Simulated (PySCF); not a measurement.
Run report: C3H9O2Si, geometry relaxation

System: C3H9O2Si, multiplicity 2.
Method: PBE0-D3(BJ)/def2-SVP geometry optimisation, gas phase (PySCF 2.14.0).

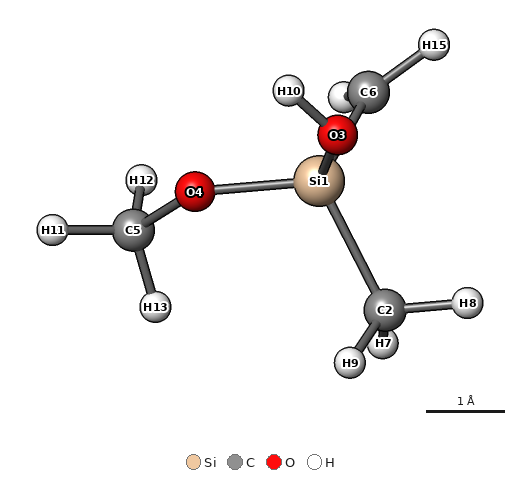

The input geometry (ball-and-stick view, seen at a tilt; atoms are numbered from 1 in the order of the input).

Input file
```
{"job": {"xc": "PBE0", "basis": "def2-SVP", "d3": "d3bj", "grid": 2, "kind": "geom", "shake": 0.01}, "charge": 0, "multiplicity": 2}
Si     0.406997     0.150546     0.557219
C      1.521975    -0.976694    -0.465008
O      0.856094     0.041797     2.089497
O     -1.124719    -0.372148     0.579182
C     -2.037121    -0.523179    -0.502372
C      0.492144     1.923724    -0.082883
H      1.347044    -0.886591    -1.528316
H      2.585990    -0.724993    -0.297461
H      1.374560    -2.004232    -0.159350
H      0.233523     0.154133     2.806167
H     -2.964114    -0.967763    -0.107763
H     -2.258822     0.455594    -0.930436
H     -1.637428    -1.153073    -1.272860
H     -0.033660     2.256228    -0.958788
H      1.226611     2.601281     0.287843
```

The first line tells a small driver script what to run in PySCF; the rest is the geometry in Å.

Run on 1 CPU thread, shared host.

Launch command:
```bash
OMP_NUM_THREADS=1 python <driver script> task.json out
```

What the program printed
```
step   0  E = -558.98948888  max force = 0.040727
step   1  E = -558.99722241  max force = 0.006370
step   2  E = -558.99755930  max force = 0.002160
step   3  E = -558.99763279  max force = 0.001159
step   4  E = -558.99767860  max force = 0.001964
step   5  E = -558.99775381  max force = 0.002115
step   6  E = -558.99781979  max force = 0.002262
step   7  E = -558.99788347  max force = 0.001562
step   8  E = -558.99791653  max force = 0.001003
step   9  E = -558.99792790  max force = 0.000563
step  10  E = -558.99793372  max force = 0.000285
optimisation converged
```

Trajectory as extended XYZ (Å, eV, eV/Å), 7 of the 11 frames kept, from step=0 to step=10
```
15
Properties=species:S:1:pos:R:3:forces:R:3 step=0 energy=-15210.87876
Si    0.4070    0.1505    0.5572    0.8420   0.8839  -1.9798
C     1.5220   -0.9767   -0.4650    0.2733   0.8544   0.7190
O     0.8561    0.0418    2.0895    1.1229  -0.1111   1.8225
O    -1.1247   -0.3721    0.5792   -2.0943  -0.7333  -0.7807
C    -2.0371   -0.5232   -0.5024    0.3507   0.5928   1.6929
C     0.4921    1.9237   -0.0829   -0.2614  -1.6732   0.4001
H     1.3470   -0.8866   -1.5283   -0.2166   0.0347  -0.6690
H     2.5860   -0.7250   -0.2975   -0.1561  -0.0072   0.0367
H     1.3746   -2.0042   -0.1593   -0.1044  -0.6618   0.1482
H     0.2335    0.1541    2.8062   -0.1832   0.0631  -0.0077
H    -2.9641   -0.9678   -0.1078    0.0213   0.0290  -0.1078
H    -2.2588    0.4556   -0.9304   -0.2651   0.3242  -0.2646
H    -1.6374   -1.1531   -1.2729    0.3741  -0.7160  -0.7873
H    -0.0337    2.2562   -0.9588   -0.4390   0.3044  -0.6323
H     1.2266    2.6013    0.2878    0.7357   0.8161   0.4096
15
Properties=species:S:1:pos:R:3:forces:R:3 step=2 energy=-15211.09837
Si    0.4498    0.1811    0.5644   -0.0422  -0.0915  -0.0388
C     1.4176   -1.1575   -0.2974    0.0647   0.0600  -0.0494
O     0.9305    0.1963    2.1513   -0.0022  -0.0450   0.0422
O    -1.1792   -0.1842    0.5807    0.0211  -0.0047   0.0742
C    -2.0258   -0.2837   -0.5203   -0.0313   0.0183  -0.1111
C     0.7103    1.8338   -0.2231   -0.0099   0.0408  -0.0112
H     1.2277   -1.1614   -1.3827   -0.0166  -0.0044   0.0212
H     2.4982   -0.9995   -0.1527   -0.0151  -0.0083   0.0022
H     1.1577   -2.1476    0.1068   -0.0109  -0.0031   0.0226
H     0.2603    0.4590    2.7885   -0.0046   0.0376  -0.0240
H    -2.9941   -0.7021   -0.2017    0.0209   0.0069   0.0253
H    -2.2274    0.7008   -0.9850    0.0155  -0.0056   0.0159
H    -1.6235   -0.9479   -1.3099    0.0048   0.0024   0.0287
H     0.1681    2.1751   -1.1132    0.0007  -0.0069   0.0000
H     1.4538    2.5478    0.1487    0.0050   0.0034   0.0021
15
Properties=species:S:1:pos:R:3:forces:R:3 step=3 energy=-15211.10037
Si    0.4491    0.1708    0.5653   -0.0035   0.0555  -0.0108
C     1.4245   -1.1567   -0.3015    0.0292   0.0085   0.0112
O     0.9245    0.1884    2.1544    0.0094  -0.0596   0.0190
O    -1.1797   -0.1900    0.5846   -0.0138  -0.0435   0.0114
C    -2.0230   -0.2798   -0.5221    0.0040   0.0184  -0.0086
C     0.7025    1.8283   -0.2196   -0.0089  -0.0046   0.0078
H     1.2283   -1.1629   -1.3847   -0.0146  -0.0026  -0.0036
H     2.5047   -0.9957   -0.1592   -0.0145   0.0002   0.0007
H     1.1668   -2.1456    0.1073    0.0076  -0.0169   0.0038
H     0.2527    0.4707    2.7818    0.0016   0.0315  -0.0185
H    -2.9958   -0.6853   -0.2025   -0.0028   0.0035   0.0008
H    -2.2083    0.7074   -0.9860    0.0025  -0.0001  -0.0051
H    -1.6242   -0.9510   -1.3062   -0.0006  -0.0053   0.0014
H     0.1588    2.1660   -1.1097   -0.0020   0.0066  -0.0101
H     1.4430    2.5452    0.1523    0.0063   0.0084   0.0006
15
Properties=species:S:1:pos:R:3:forces:R:3 step=5 energy=-15211.10366
Si    0.4424    0.1505    0.5713    0.0377   0.1005   0.0267
C     1.4360   -1.1567   -0.3038   -0.0491  -0.0508   0.0539
O     0.9171    0.1527    2.1624   -0.0277  -0.0200  -0.0336
O    -1.1849   -0.2189    0.5879   -0.0404  -0.0503  -0.1017
C    -2.0153   -0.2749   -0.5349    0.0418   0.0098   0.1088
C     0.6760    1.8200   -0.2002    0.0005  -0.0194   0.0162
H     1.2178   -1.1731   -1.3824    0.0105  -0.0012  -0.0148
H     2.5136   -0.9748   -0.1761    0.0132   0.0146  -0.0147
H     1.2029   -2.1486    0.1152    0.0146   0.0071  -0.0133
H     0.2643    0.5194    2.7665    0.0265   0.0144   0.0214
H    -3.0086   -0.6356   -0.2263   -0.0142   0.0018  -0.0121
H    -2.1481    0.7177   -1.0037   -0.0078   0.0049  -0.0196
H    -1.6323   -0.9679   -1.3069   -0.0038  -0.0091  -0.0196
H     0.1324    2.1586   -1.0904   -0.0003   0.0013   0.0044
H     1.4105    2.5417    0.1757   -0.0016  -0.0037  -0.0019
15
Properties=species:S:1:pos:R:3:forces:R:3 step=7 energy=-15211.10719
Si    0.4291    0.1306    0.5788    0.0029  -0.0283   0.0587
C     1.4457   -1.1577   -0.2983   -0.0269  -0.0175   0.0096
O     0.9041    0.1078    2.1702   -0.0552   0.0407  -0.0495
O    -1.1944   -0.2644    0.5690    0.0336   0.0161  -0.0803
C    -2.0118   -0.2763   -0.5630   -0.0016  -0.0136   0.0552
C     0.6442    1.8142   -0.1646    0.0074   0.0053   0.0049
H     1.2075   -1.1932   -1.3727    0.0088  -0.0006  -0.0005
H     2.5194   -0.9397   -0.1953    0.0120   0.0054  -0.0120
H     1.2533   -2.1525    0.1336    0.0001   0.0133  -0.0005
H     0.3251    0.5964    2.7636    0.0299  -0.0128   0.0223
H    -3.0297   -0.5744   -0.2668   -0.0038   0.0002  -0.0055
H    -2.0814    0.7180   -1.0430   -0.0018   0.0007  -0.0043
H    -1.6622   -0.9970   -1.3262   -0.0009   0.0007  -0.0061
H     0.1027    2.1611   -1.0530   -0.0034  -0.0004   0.0111
H     1.3723    2.5370    0.2220   -0.0010  -0.0092  -0.0032
15
Properties=species:S:1:pos:R:3:forces:R:3 step=8 energy=-15211.10809
Si    0.4267    0.1296    0.5794   -0.0174  -0.0516   0.0365
C     1.4466   -1.1579   -0.2955    0.0073   0.0108  -0.0091
O     0.8990    0.1043    2.1704   -0.0307   0.0223  -0.0249
O    -1.1950   -0.2713    0.5571    0.0449   0.0282  -0.0249
C    -2.0145   -0.2803   -0.5713   -0.0184  -0.0119  -0.0001
C     0.6428    1.8159   -0.1558    0.0039   0.0109  -0.0038
H     1.2068   -1.1982   -1.3696   -0.0026  -0.0007   0.0058
H     2.5199   -0.9336   -0.1985    0.0023  -0.0028  -0.0037
H     1.2608   -2.1520    0.1396   -0.0034   0.0047   0.0062
H     0.3433    0.6123    2.7691    0.0113  -0.0076   0.0057
H    -3.0347   -0.5694   -0.2733    0.0027  -0.0007   0.0010
H    -2.0785    0.7125   -1.0559    0.0022  -0.0006   0.0033
H    -1.6728   -1.0058   -1.3341    0.0011   0.0032   0.0030
H     0.1011    2.1685   -1.0416   -0.0064   0.0009   0.0070
H     1.3721    2.5354    0.2342    0.0033  -0.0051  -0.0020
15
Properties=species:S:1:pos:R:3:forces:R:3 step=10 energy=-15211.10856
Si    0.4271    0.1301    0.5786   -0.0086  -0.0017  -0.0078
C     1.4495   -1.1571   -0.2928    0.0146   0.0085  -0.0013
O     0.8925    0.1068    2.1700    0.0067  -0.0094   0.0120
O    -1.1927   -0.2699    0.5465    0.0029   0.0065   0.0066
C    -2.0178   -0.2844   -0.5769   -0.0042  -0.0016  -0.0120
C     0.6460    1.8181   -0.1528    0.0013  -0.0005  -0.0013
H     1.2070   -1.2014   -1.3660   -0.0057  -0.0024   0.0011
H     2.5233   -0.9329   -0.1997   -0.0035  -0.0014   0.0008
H     1.2641   -2.1492    0.1469    0.0007  -0.0031   0.0025
H     0.3454    0.6186    2.7726   -0.0066   0.0033  -0.0050
H    -3.0358   -0.5745   -0.2728    0.0015  -0.0010   0.0014
H    -2.0858    0.7069   -1.0641    0.0005  -0.0006   0.0021
H    -1.6783   -1.0112   -1.3393    0.0010   0.0008   0.0019
H     0.0978    2.1780   -1.0315   -0.0066   0.0032   0.0035
H     1.3814    2.5322    0.2356    0.0058  -0.0005  -0.0045
```

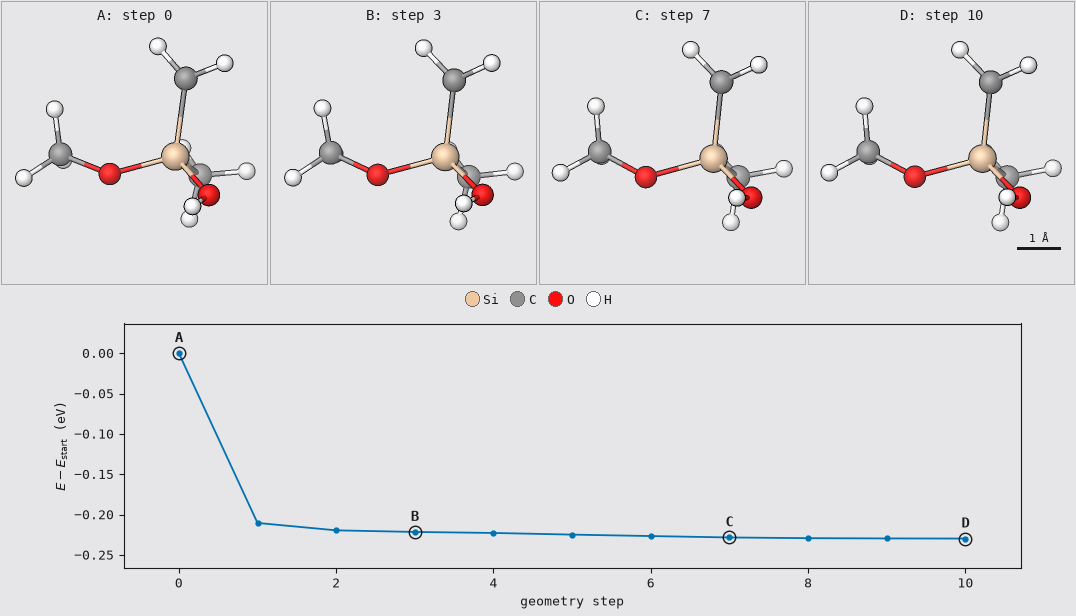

Frames of the relaxation (ball-and-stick view, seen at a tilt) above the curves, on which the letters mark them (steps are counted from 0).

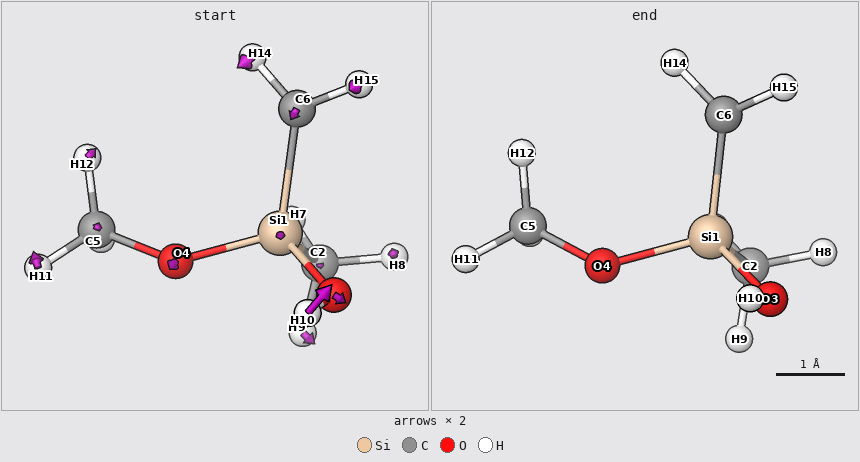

Before (left) and after (right) the relaxation, at one scale (ball-and-stick view, seen at a tilt). The pink arrows give the displacements, magnified 2 times. After 10 geometry steps the energy has fallen by 0.230 eV. The largest force component goes from 2.1 to 0.015 eV/Å. The largest move after the best rigid fit is that of H10, 0.29 Å. By element the largest moves are H 0.29 Å, O 0.11 Å, C 0.10 Å, Si 0.06 Å. Among the contacts that change: Si1–O3 1.600 → 1.658 Å, Si1–O4 1.619 → 1.669 Å, Si1–C6 1.887 → 1.853 Å, C5–H13 1.072 → 1.107 Å. Among the angles that change: Si1–O3–H10 121.8° → 115.7°, O3–Si1–O4 103.3° → 106.7°, O4–C5–H12 109.5° → 112.5°. (Atoms are counted from 1 in the order of the input.)

Results in brief

```tsv
quantity	value
outcome	converged
total energy	−558.997934 hartree
⟨S²⟩	0.754
dipole moment	1.72 D
point group	C1
wall time	2.5 min
peak memory	0.76 GiB
```

Hardware: one thread of Arm Neoverse V2. The machine was shared with other jobs.
